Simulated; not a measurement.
# A thicker film of SrO (110) from two thinner ones

In a field along its normal an insulating film takes a dipole p. Written as a length, p/(ε₀AE), it should grow by 1 − 1/ε for each ångström added.

How it was computed: unnamed code, plane waves with PAW datasets (the program's set soft_2), LDA; rocksalt films relaxed at a bulk in-plane lattice constant near the measured one, then held in weak fields of both signs with a dipole correction (A is the cell's area, E the outer field).

```
     run  distance between the outer atoms (Å)  p/(ε₀AE) (Å)
 5 units                                 6.874         7.829
 8 units                                12.201        11.659
12 units                                19.272             ?
```

Q: Estimate the withheld value from the rows shown.

Two rows fix a line: slope = (11.659 − 7.829) / (12.201 − 6.874) = 0.7190, intercept 2.8865. That slope means ε = 1/(1 − 0.7190) = 3.56. At 19.272 it gives 0.7190 × 19.272 + 2.8865 = 16.743 Å, beyond the rows fitted. Rounding of the rows alone allows about ±0.003 Å there; two rows can't show whether the line holds.

The run itself gives 16.901 Å: a miss of +0.158 Å, or 0.9 % of the value. The length is met to within 1 %, though ε is more sensitive than the length: the two thickest films give ε = 3.87.

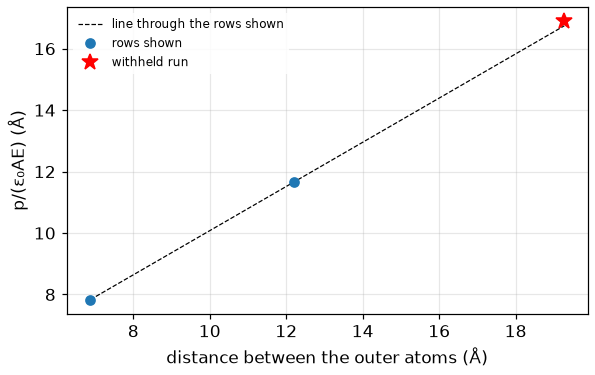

The fit and the withheld run.

**Limits.** This is the electronic response alone. A unit is one step of the cut along the normal (a plane, a pair of planes or a cell), and the layers relax along it, away from their bulk spacing where the functional's lattice constant differs from the one held.

Wall times in the study that this comes from, which may hold more runs than are used here (LDA, SrO, k-mesh 8×6×1, cutoff 420 eV), all on 4 threads of Arm Neoverse V2, shared host:

| run | atoms | runs | wall time |
| --- | --- | --- | --- |
| relaxation of atoms | 10 | 3 | 56 to 69 s each |
| SCF | 10 | 3 | 15 to 19 s each |
| relaxation of atoms | 16 | 1 | 2.6 min |
| SCF | 16 | 3 | 38 to 44 s each |
| relaxation of atoms | 24 | 3 | 4.1 to 6 min each |
| SCF and DOS | 24 | 1 | 86 s |
| SCF | 24 | 2 | 1.7 min each |

[Logs are printed without paths, hosts, clocks, repeated set-up lines and the standing remarks that a program may print on its own settings, such as how far it seeks lower states.]
